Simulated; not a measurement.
## Geometry relaxation, with input and output: Sc$_{3}$Cu

System: Sc$_{3}$Cu (4 atoms in the cell).
Method: DFT, PBE, plane waves, PAW, no spin polarisation.

The structure was made by a generator, so it may or may not be a known phase.

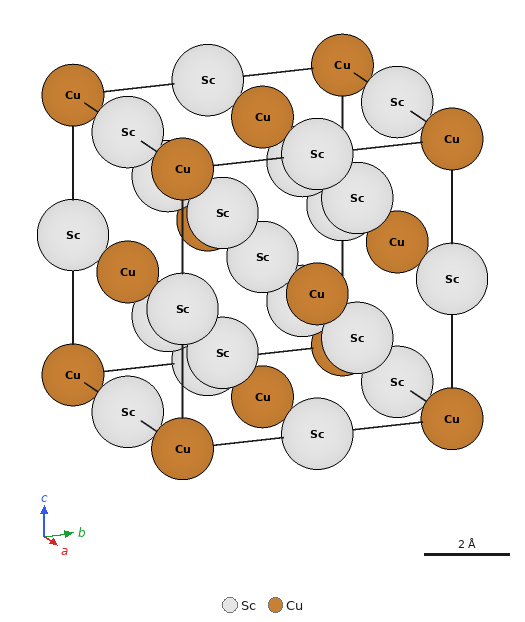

The starting structure (spheres-only view of the cell 4 times as large as that of the calculation, set on its symmetry axes, seen slightly off an axis).

Summary:

```tsv
quantity	value
outcome	converged
space group (tolerance 0.01 Å)	Fm-3m (225)
electrons treated	52
free energy	−13032.1733 eV
Fermi energy	10.965 eV
gap on the k-point mesh	none (metallic)
pressure	0.00 GPa
final volume	82.18 Å³
largest force (length of the vector) at the end	under 0.001 eV/Å
final cell	a = 4.880 Å, b = 4.880 Å, c = 4.880 Å, α = 60.00°, β = 60.00°, γ = 60.00°
hardware	1 thread of Intel Xeon @ 2.70GHz, 189 GiB of memory available, shared host
wall time	2.7 min
peak memory	0.75 GiB
```

Notes:

Settings chosen away from the usual ones: accuracy set to low; scf.algorithm set to direct_min; basis.ecutwfc removed. These settings are looser than, or depart from, a standard set-up, so the numbers are not reference values for this system. The input asks for low accuracy.

Input file:
```yaml
crystal:
  lattice:
    - [0.0, 3.4548629099, 3.4548629099]
    - [3.4548629099, 0.0, 3.4548629099]
    - [3.4548629099, 3.4548629099, 0.0]
  atoms:
    - { symbol: Sc, position: [0.25, 0.25, 0.25] }
    - { symbol: Sc, position: [0.75, 0.75, 0.75] }
    - { symbol: Sc, position: [0.5, 0.5, 0.5] }
    - { symbol: Cu, position: [0.0, 0.0, 0.0] }
kpoints:
  mp_grid: { grid: [12, 12, 12] }
hamiltonian:
  xc: pbe
scf:
  occupations: { method: gaussian, width: 0.1 }
  algorithm: direct_min
output:
  forces: true
  eigenvalues: true
  stress: true
relax:
  adjacent_minimum: "off"
  f_tol: 0.01
  max_steps: 80
  cell: { stress_tol: 0.05 }
accuracy: low
```

Command:
```bash
dft run input.yaml --threads 1 --pin off --max-ram 2560MiB --backend cpu --events-out ev --progress --plain --runs-dir out
```

Log:
```
The last accepted step is kept in [file] (removed where the run ends without a failure and the disk answers)
Engine: dft, x86_64-unknown-linux-gnu
Pseudopotentials: kind: paw
Pseudopotential: Sc, paw, valence charge 11, recommended cutoff 420 eV (normal), Sc.paw
Pseudopotential: Cu, paw, valence charge 19, recommended cutoff 420 eV (normal), Cu.paw
Functional definition: PBE
  parameter kappa = 0.804
  parameter beta = 0.06672455060314922
  exchange = pbe_x(kappa = kappa, mu = beta*pi^2/3)
  correlation = pbe_c(beta = beta)
Crystal: 4 atoms, lattice volume = 82.475 Å³
Basis set: ecut = 420 eV, 1639 PW (Γ), exchange–correlation on 72×72×72 points (8 copies of the dense FFT grid, shifted against one another)
Bands: 32, of which v1, the nominal top of the filled ones, is band 26 counted from 1 (25 counted from 0)
Symmetry: 48 space group operations
Space group: Fm-3m (ITA 225), of the structure as read, at distance tolerance 4.4e-5 Å
k-points: 72 of 1728
Non-local potential: Sc, projectors of the file, l = 0: 3, l = 1: 2, l = 2: 3, l = 3: 1
Non-local potential: Cu, projectors of the file, l = 0: 3, l = 1: 2, l = 2: 3, l = 3: 1
PAW form: soft (Blöchl's): semilocal exchange-correlation on the pseudo side does not see the compensation charge
PAW one-centre angular grid: Sc, 590 points (default); XC on 64 Gauss nodes
PAW one-centre angular grid: Cu, 590 points (default); XC on 64 Gauss nodes
Initial density: superposition of atomic densities (neutral atoms: chi_scale 0, normalization atom), corrected by the library's trained network
Initial wavefunctions: pseudopotential atomic-orbital guess
Functional: x = pbe(κ = 0.804, μ = 0.2195149727645171), c = pbe(β = 0.06672455060314922)
SCF iter   1: F=—  HF=-13032.181009 eV  |F-HF|=—  |Δ(HF+E_count)|=         —  Δρ=1.01e-2  dr2=8.59e-2  ethr=1.77e-3  ⟨swp⟩=5.3  Hψ=9531  notcnv=0
preconditioner: auto → Kerker (q_TF=auto, 2.526 Å⁻¹)  [metal: Δε(μ)=0.013 eV  Ē_g=3.267 eV  σ=0.100 eV  W_gap=0.07  n_scr=14 (ndim 8)  ℏωp=18.3 eV  f_vac=0.000  D(μ)=5.28/eV (n_scr^D=58)]
SCF iter   2: F=—  HF=-13032.186885 eV  |F-HF|=—  |Δ(HF+E_count)|=   5.88e-3  Δρ=9.08e-3  dr2=1.12e-1  ethr=1.65e-4  ⟨swp⟩=5.2  Hψ=6636  notcnv=0  defer=4
iter 3 solved again at ethr=9.34e-7 eV; its pass at ethr=1.65e-4 eV (dr2=4.86e-4 eV) is discarded
SCF iter   3: F=—  HF=-13032.173232 eV  |F-HF|=—  |Δ(HF+E_count)|=   1.37e-2  Δρ=1.03e-3  dr2=7.86e-4  ethr=9.34e-7  ⟨swp⟩=4.9  Hψ=10398  notcnv=0  defer=4
eigensolver tolerance schedule calibrated: the retry pair's looser diagonalisation under-reported the residual by θ = 0.38 (0.17/decade); ethr = c·dr2/N_el runs at the constant in force after the calibration composes with the one it found (an armed cap, an earlier calibration), c = 3.5e-2
SCF iter   4: F=—  HF=-13032.173128 eV  |F-HF|=—  |Δ(HF+E_count)|=   1.03e-4  Δρ=5.31e-5  dr2=1.66e-6  ethr=5.23e-7  ⟨swp⟩=2.1  Hψ=4292  notcnv=0  defer=1
SCF iter   5: F=-13032.173128 eV  HF=-13032.173128 eV  |F-HF|=4.50e-8  |Δ(HF+E_count)|=   5.41e-7  Δρ=5.05e-6  dr2=2.98e-8  ethr=1.10e-9  ⟨swp⟩=5.5  Hψ=7363  notcnv=0
SCF 1 converged in 5 iterations: F = -13032.173128 eV  dr2 = 2.98e-8
  Residual-converged pass: ⟨swp⟩=3.1  Hψ=5986  notcnv=0  max |occ|·‖R‖ = 6.6e-6 eV (tolerance 6.7e-6 eV)  dr2=3.19e-8  dr2_onsite=3.62e-8  max |Δocc| = 3.5e-9
  greatest PAW one-centre occupation: 1.000 electrons in one spin orbital (limit 2), on the Cu atom at site 3 (counted from 0), in its partial waves of l = 0
relax step   1: F+E_penalty+E_count = -13032.17312788 eV  Δ(F+E_penalty+E_count) = +0.000e0 eV  max|allowed force component| = 5.493e-18 eV/Å  Δτ_max = 0.0000 Å  P = -0.216 GPa  Ω = 82.475 Å³  (5 SCF iters, dr2 threshold 1.00e-7 eV, accepted)
Crystal: 4 atoms, lattice volume = 82.056 Å³
Initial density: handed on by an earlier stage of this run
Initial wavefunctions: those handed on with the density
iter 1 solved again at ethr=3.25e-6 eV; its pass at ethr=1.00e-1 eV (dr2=1.69e-3 eV) is discarded
SCF iter   1: F=—  HF=-13032.173928 eV  |F-HF|=—  |Δ(HF+E_count)|=         —  Δρ=2.57e-3  dr2=5.03e-3  ethr=3.25e-6  ⟨swp⟩=5.1  Hψ=11439  notcnv=0
eigensolver tolerance schedule calibrated: the retry pair's looser diagonalisation under-reported the residual by θ = 0.66 (0.15/decade); ethr = c·dr2/N_el runs at the constant in force after the calibration composes with the one it found (an armed cap, an earlier calibration), c = 4.6e-2
preconditioner: auto → Kerker (q_TF=auto, 2.529 Å⁻¹)  [metal: Δε(μ)=0.019 eV  Ē_g=3.162 eV  σ=0.100 eV  W_gap=0.10  n_scr=14 (ndim 8)  ℏωp=18.3 eV  f_vac=0.000  D(μ)=5.91/eV (n_scr^D=58)]
SCF iter   2: F=—  HF=-13032.174446 eV  |F-HF|=—  |Δ(HF+E_count)|=   5.18e-4  Δρ=3.66e-3  dr2=8.35e-3  ethr=3.25e-6  ⟨swp⟩=5.8  Hψ=6354  notcnv=0
SCF iter   3: F=—  HF=-13032.173472 eV  |F-HF|=—  |Δ(HF+E_count)|=   9.73e-4  Δρ=5.77e-4  dr2=6.07e-4  ethr=3.25e-6  ⟨swp⟩=4.2  Hψ=4835  notcnv=0
iter 4 solved again at ethr=2.23e-9 eV; its pass at ethr=5.33e-7 eV (dr2=2.53e-6 eV) is discarded
SCF iter   4: F=—  HF=-13032.173380 eV  |F-HF|=—  |Δ(HF+E_count)|=   9.20e-5  Δρ=4.81e-5  dr2=3.48e-6  ethr=2.23e-9  ⟨swp⟩=5.1  Hψ=10406  notcnv=0
eigensolver tolerance schedule calibrated: the retry pair's looser diagonalisation under-reported the residual by θ = 0.27 (0.11/decade); ethr = c·dr2/N_el runs at the constant in force after the calibration composes with the one it found (an armed cap, an earlier calibration), c = 4.6e-2
SCF iter   5: F=—  HF=-13032.173379 eV  |F-HF|=—  |Δ(HF+E_count)|=   9.55e-7  Δρ=1.36e-5  dr2=9.90e-8  ethr=2.23e-9  ⟨swp⟩=3.7  Hψ=4919  notcnv=0
SCF iter   6: F=-13032.173379 eV  HF=-13032.173379 eV  |F-HF|=1.04e-8  |Δ(HF+E_count)|=   1.48e-8  Δρ=2.75e-6  dr2=1.03e-8  ethr=8.70e-11  ⟨swp⟩=4.6  Hψ=5231  notcnv=0
SCF 2 converged in 6 iterations: F = -13032.173379 eV  dr2 = 1.03e-8
  Residual-converged pass: ⟨swp⟩=3.0  Hψ=4775  notcnv=0  max |occ|·‖R‖ = 7.1e-6 eV (tolerance 7.2e-6 eV)  dr2=1.28e-8  dr2_onsite=1.86e-9  max |Δocc| = 8.3e-10
relax step   2: F+E_penalty+E_count = -13032.17337941 eV  Δ(F+E_penalty+E_count) = -2.515e-4 eV  max|allowed force component| = 2.429e-17 eV/Å  Δτ_max = 0.0000 Å  P = +0.093 GPa  Ω = 82.056 Å³  energy of the carried Pulay correction = +8.779e-5 eV  (6 SCF iters, dr2 threshold 1.17e-7 eV, accepted)
Crystal: 4 atoms, lattice volume = 82.181 Å³
iter 1 solved again at ethr=1.12e-6 eV; its pass at ethr=1.00e-1 eV (dr2=5.81e-4 eV) is discarded
SCF iter   1: F=—  HF=-13032.173437 eV  |F-HF|=—  |Δ(HF+E_count)|=         —  Δρ=7.50e-4  dr2=4.27e-4  ethr=1.12e-6  ⟨swp⟩=4.0  Hψ=10392  notcnv=0
preconditioner: auto → Kerker (q_TF=auto, 2.528 Å⁻¹)  [metal: Δε(μ)=0.018 eV  Ē_g=3.188 eV  σ=0.100 eV  W_gap=0.10  n_scr=14 (ndim 8)  ℏωp=18.3 eV  f_vac=0.000  D(μ)=5.77/eV (n_scr^D=58)]
SCF iter   2: F=—  HF=-13032.173398 eV  |F-HF|=—  |Δ(HF+E_count)|=   3.92e-5  Δρ=3.13e-4  dr2=5.10e-5  ethr=8.21e-7  ⟨swp⟩=3.8  Hψ=4727  notcnv=0
iter 3 solved again at ethr=3.93e-9 eV; its pass at ethr=9.80e-8 eV (dr2=2.04e-6 eV) is discarded
SCF iter   3: F=—  HF=-13032.173390 eV  |F-HF|=—  |Δ(HF+E_count)|=   8.18e-6  Δρ=4.76e-5  dr2=2.27e-6  ethr=3.93e-9  ⟨swp⟩=5.0  Hψ=10305  notcnv=0
SCF iter   4: F=—  HF=-13032.173389 eV  |F-HF|=—  |Δ(HF+E_count)|=   8.80e-7  Δρ=5.56e-6  dr2=3.11e-8  ethr=3.93e-9  ⟨swp⟩=2.0  Hψ=4279  notcnv=0
SCF iter   5: F=-13032.173389 eV  HF=-13032.173389 eV  |F-HF|=1.09e-10  |Δ(HF+E_count)|=   2.61e-9  Δρ=2.98e-7  dr2=1.40e-10  ethr=5.99e-11  ⟨swp⟩=4.2  Hψ=5112  notcnv=0
SCF 3 converged in 5 iterations: F = -13032.173389 eV  dr2 = 1.40e-10
  Residual-converged pass: ⟨swp⟩=3.0  Hψ=5280  notcnv=0  max |occ|·‖R‖ = 3.1e-6 eV (tolerance 3.1e-6 eV)  dr2=2.54e-10  dr2_onsite=1.13e-10  max |Δocc| = 5.1e-10
relax step   3: F+E_penalty+E_count = -13032.17338908 eV  Δ(F+E_penalty+E_count) = -9.668e-6 eV  max|allowed force component| = 2.573e-17 eV/Å  Δτ_max = 0.0000 Å  P = -0.001 GPa  Ω = 82.181 Å³  energy of the carried Pulay correction = +6.152e-5 eV  (5 SCF iters, dr2 threshold 2.14e-8 eV, accepted)
Initial wavefunctions: pseudopotential atomic-orbital guess (no wavefunctions were taken with the density)
iter 1 solved again at ethr=5.74e-6 eV; its pass at ethr=1.00e-1 eV (dr2=2.98e-3 eV) is discarded
SCF iter   1: F=—  HF=-13032.173328 eV  |F-HF|=—  |Δ(HF+E_count)|=         —  Δρ=1.43e-5  dr2=2.08e-7  ethr=5.74e-6  ⟨swp⟩=11.1  Hψ=17569  notcnv=4
eigensolver tolerance schedule: the retry pair's looser diagonalisation over-reported the residual by 14308.87 of it (diagonalisation noise at 4.59 of the residual, at the tolerance the schedule requests for it); recorded, not acted on — ethr = c·dr2/N_el stays at c = 1.0e-1
preconditioner: auto → Kerker (q_TF=auto, 2.528 Å⁻¹)  [metal: Δε(μ)=0.018 eV  Ē_g=3.181 eV  σ=0.100 eV  W_gap=0.10  n_scr=14 (ndim 8)  ℏωp=18.3 eV  f_vac=0.000  D(μ)=5.80/eV (n_scr^D=58)]
SCF iter   2: F=—  HF=-13032.173333 eV  |F-HF|=—  |Δ(HF+E_count)|=   5.02e-6  Δρ=2.59e-5  dr2=7.54e-7  ethr=4.01e-10  ⟨swp⟩=8.6  Hψ=10076  notcnv=0
SCF iter   3: F=—  HF=-13032.173332 eV  |F-HF|=—  |Δ(HF+E_count)|=   1.47e-7  Δρ=1.76e-5  dr2=1.88e-7  ethr=4.01e-10  ⟨swp⟩=5.5  Hψ=7258  notcnv=0
SCF iter   4: F=—  HF=-13032.173332 eV  |F-HF|=—  |Δ(HF+E_count)|=   4.71e-8  Δρ=4.73e-6  dr2=2.73e-8  ethr=3.61e-10  ⟨swp⟩=3.9  Hψ=4672  notcnv=0
iter 5 solved again at ethr=1.00e-12 eV; its pass at ethr=5.25e-11 eV (dr2=1.09e-10 eV) is discarded
SCF iter   5: F=—  HF=-13032.173332 eV  |F-HF|=—  |Δ(HF+E_count)|=   5.74e-9  Δρ=4.92e-7  dr2=1.52e-10  ethr=1.83e-12 (applied; sched 1.00e-12)  ⟨swp⟩=4.8  Hψ=9714  notcnv=0
eigensolver tolerance schedule calibrated: the retry pair's looser diagonalisation under-reported the residual by θ = 0.28 (0.16/decade); ethr = c·dr2/N_el runs at the constant in force after the calibration composes with the one it found (an armed cap, an earlier calibration), c = 3.8e-2
SCF iter   6: F=-13032.173332 eV  HF=-13032.173332 eV  |F-HF|=1.82e-12  |Δ(HF+E_count)|=  5.09e-11  Δρ=9.96e-8  dr2=8.06e-12  ethr=1.40e-12 (applied; sched 1.00e-12)  ⟨swp⟩=2.4  Hψ=4308  notcnv=0
the search or the solves at the SCF's close seem to have found levels that the self-consistency loop had missed (the run counts 1). By its estimate they hold under 1e-12 electrons; where the run keeps them, the occupations were computed again with them
SCF 4 converged in 6 iterations: F = -13032.173332 eV  dr2 = 8.06e-12
  Residual-converged pass: ⟨swp⟩=4.0  Hψ=6297  notcnv=0  max |occ|·‖R‖ = 1.3e-7 eV (tolerance 1.3e-7 eV)  dr2=2.20e-11  dr2_onsite=1.98e-12  max |Δocc| = 9.8e-11
relax step   4: F+E_penalty+E_count = -13032.17333232 eV  Δ(F+E_penalty+E_count) = +5.676e-5 eV  max|allowed force component| = 2.429e-17 eV/Å  Δτ_max = 0.0000 Å  P = -0.000 GPa  Ω = 82.181 Å³  stress off target by 1.87e-4 GPa  SCF on the basis re-selected at this cell (its energy is not comparable with the rows above)  (6 SCF iters)
```

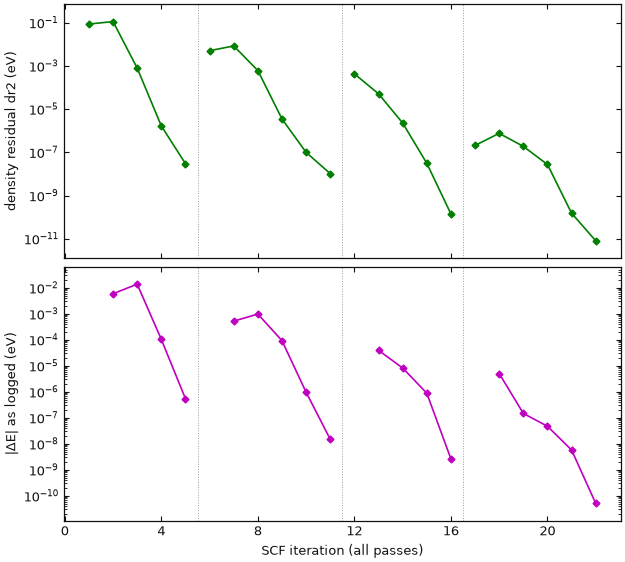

Convergence of the self-consistent field: density residual dr2 and size of the energy change against the SCF iteration. The dotted lines part the SCF passes of the relaxation: geometry steps, rejected trials and re-solves on a re-selected basis. The passes take 5, 6, 5 and 6 iterations.

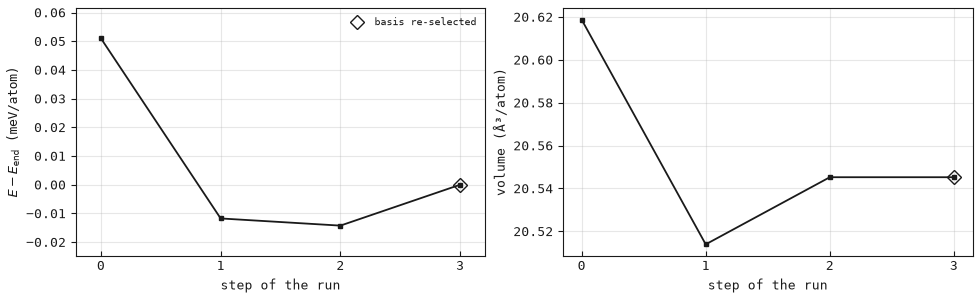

Progress of the relaxation, step by step (the first geometry is step 0 here and step 1 in the log). No atom moves by more than 0.005 Å relative to the cell. The energy falls by 0.1 meV per atom in 2 geometry steps. All forces vanish by symmetry, so only the cell relaxes. The pressure goes from −0.22 to 0.00 GPa. A last SCF at the same geometry on a re-selected plane-wave basis shifts the energy by +0.0 meV per atom.

```
basis re-selected at this cell: Δ(F+E_penalty+E_count) = +5.676e-5 eV, ΔP = +0.000 GPa vs the last step (what re-selecting the basis moved, of the pressure what is left beyond the Pulay correction that the steps carried, after the strain that the cell walked since its last selection, with what the two solves' SCF thresholds leave and, on support functions, any second-order correction that the steps lacked; it is no measure of the basis error at this ecutwfc). This SCF's stress stands 1.87e-4 GPa from its target on what of the cell is left free (relax.cell.stress_tol is 5.00e-2 GPa) and its largest allowed force component is 2.43e-17 eV/Å (relax.f_tol is 1.00e-2 eV/Å): within both
SCF converged after 6 iterations
Stability not checked: this state was not tested for a lower state beside it, because a direct minimisation reached the state, and no test of it is asked (direct_minimisation; see scf.lower_state_search)
Free energy (F): -13032.173332 eV
Harris-Foulkes:  -13032.173332 eV  (|F-HF|=1.82e-12)
Internal energy: -13032.144329 eV  (E = F + TS)
E sigma→0 (E₀):  -13032.158831 eV
Entropy (-TS):   -0.029003 eV (-7.251 meV/atom)
Fermi energy:    10.964688 eV
--- Per-component energies (eV) ---
  E_band       = -924.735615
  E_kinetic    = 1081.729812
  E_local      = -7663.471854  (includes V_loc(G=0)·N_el)
  E_nonlocal   = 637.630521
  E_hartree    = 3159.026640
  E_xc         = -402.177042
  E_vxc        = -502.495359  (∫ρ·V_xc dr)
  E_paw        = -4527.335022  (= ΣΔE_a)
  E_vpaw       = -796.182430  (= ΣTr[D̂ρ^β])
  E_aug_tail   = 0.000239  (compensation charges beyond the density's cutoff)
  E_ewald      = -5317.547623
  E_smearing   = -0.029003  (= −TS)
  E_closure    = 0.000000  (closes the sum)
  Σ components = -13032.173332   (vs F -13032.173332, Δ=0.00e0)
--- Forces (eV/Å), atoms counted from 1 ---
  atom   1  Sc     0.00000000     0.00000000     0.00000000
  atom   2  Sc    -0.00000000    -0.00000000    -0.00000000
  atom   3  Sc     0.00000000    -0.00000000     0.00000000
  atom   4  Cu     0.00000000    -0.00000000    -0.00000000
  max |Σ_I F_I| component: 8.10e-18 eV/Å
--- Stress (GPa, compression-positive) ---
       -0.000187      -0.000000       0.000000
       -0.000000      -0.000187      -0.000000
        0.000000      -0.000000      -0.000187
  P = ⅓ Tr σ = -0.0002 GPa (-0.002 kbar)
--- Band table (eV; the first three rows and the last of 72) ---
  k-point 0: bands = ["-101.6400", "-58.9937", "-58.9937", "-58.9937", "-38.6503", "-38.5334", "-38.4909", "-17.3755", "-17.3755", "-17.3755", "-17.2449", "-17.2449", "-17.2449", "-17.0204", "-17.0204", "-17.0204", "4.8917", "7.9937", "7.9937", "8.1730", "8.1730", "8.1730", "10.2722", "10.2722", "10.2722", "10.5517", "10.5517", "11.4146", "11.4146", "11.4146", "14.1312", "14.1312"]
  k-point 1: bands = ["-101.6399", "-58.9937", "-58.9937", "-58.9937", "-38.6481", "-38.5339", "-38.4926", "-17.3832", "-17.3807", "-17.3807", "-17.2400", "-17.2400", "-17.2306", "-17.0275", "-17.0201", "-17.0201", "4.9683", "8.0076", "8.0076", "8.1665", "8.1752", "8.1752", "10.1717", "10.2008", "10.2008", "10.6661", "10.6661", "11.3901", "11.3983", "11.3983", "13.9294", "14.0186"]
  k-point 2: bands = ["-101.6399", "-58.9937", "-58.9937", "-58.9937", "-38.6416", "-38.5355", "-38.4976", "-17.3966", "-17.3935", "-17.3935", "-17.2283", "-17.2283", "-17.2003", "-17.0463", "-17.0191", "-17.0191", "5.1940", "8.0450", "8.0450", "8.1508", "8.1819", "8.1819", "9.8864", "10.1078", "10.1078", "10.8737", "10.8737", "11.3070", "11.3644", "11.3644", "13.5032", "13.7610"]
  k-point 71: bands = ["-101.6399", "-58.9937", "-58.9937", "-58.9937", "-38.5779", "-38.5486", "-38.5486", "-17.5041", "-17.4016", "-17.4016", "-17.2649", "-17.1268", "-17.1259", "-17.0478", "-17.0478", "-17.0131", "7.5253", "7.9131", "7.9615", "7.9615", "8.2541", "8.2689", "9.1397", "9.1397", "9.7819", "10.9827", "11.1723", "11.1723", "11.4427", "12.3624", "12.3624", "12.3692"]
--- Relaxed structure (3 steps of the walk, 3 accepted, 1 SCFs on fresh bases) ---
  F+E_penalty+E_count = -13032.17333232 eV   max|allowed force component| = 2.429e-17 eV/Å   (the final SCF, on the basis selected at the relaxed cell)
  cell:  # Å, volume = 82.1810 Å³
    - [6.369215041119485e-36, 3.450751945381838, 3.450751945381838]
    - [3.450751945381838, 9.55382256167923e-35, 3.450751945381838]
    - [3.450751945381838, 3.450751945381838, 0.0]
  atoms:
    - { symbol: Sc, position: [0.25, 0.25, 0.25] }
    - { symbol: Sc, position: [0.7499999999999999, 0.7499999999999999, 0.7499999999999999] }
    - { symbol: Sc, position: [0.5, 0.5, 0.5] }
    - { symbol: Cu, position: [-6.210576447338844e-36, -9.068621123616035e-36, 6.128918028016638e-36] }
```

Trajectory as extended XYZ (Å, eV, eV/Å), 4 frames, from step=1 to step=4:
```
4
Lattice="0.0000 3.4549 3.4549 3.4549 0.0000 3.4549 3.4549 3.4549 0.0000" Properties=species:S:1:pos:R:3:forces:R:3 step=1 energy=-13032.17313 pressure_GPa=-0.22
Sc    1.7274    1.7274    1.7274    0.0000   0.0000   0.0000
Sc    5.1823    5.1823    5.1823    0.0000   0.0000   0.0000
Sc    3.4549    3.4549    3.4549    0.0000   0.0000   0.0000
Cu    0.0000    0.0000    0.0000    0.0000   0.0000   0.0000
4
Lattice="0.0000 3.4490 3.4490 3.4490 0.0000 3.4490 3.4490 3.4490 0.0000" Properties=species:S:1:pos:R:3:forces:R:3 step=2 energy=-13032.17338 pressure_GPa=0.09
Sc    1.7245    1.7245    1.7245    0.0000   0.0000   0.0000
Sc    5.1735    5.1735    5.1735    0.0000   0.0000   0.0000
Sc    3.4490    3.4490    3.4490    0.0000   0.0000   0.0000
Cu    0.0000    0.0000    0.0000    0.0000   0.0000   0.0000
4
Lattice="0.0000 3.4508 3.4508 3.4508 0.0000 3.4508 3.4508 3.4508 0.0000" Properties=species:S:1:pos:R:3:forces:R:3 step=3 energy=-13032.17339 pressure_GPa=-0.00
Sc    1.7254    1.7254    1.7254    0.0000   0.0000   0.0000
Sc    5.1761    5.1761    5.1761    0.0000   0.0000   0.0000
Sc    3.4508    3.4508    3.4508    0.0000   0.0000   0.0000
Cu    0.0000    0.0000    0.0000    0.0000   0.0000   0.0000
4
Lattice="0.0000 3.4508 3.4508 3.4508 0.0000 3.4508 3.4508 3.4508 0.0000" Properties=species:S:1:pos:R:3:forces:R:3 step=4 energy=-13032.17333 pressure_GPa=-0.00
Sc    1.7254    1.7254    1.7254    0.0000   0.0000   0.0000
Sc    5.1761    5.1761    5.1761    0.0000   0.0000   0.0000
Sc    3.4508    3.4508    3.4508    0.0000   0.0000   0.0000
Cu    0.0000    0.0000    0.0000    0.0000   0.0000   0.0000
```
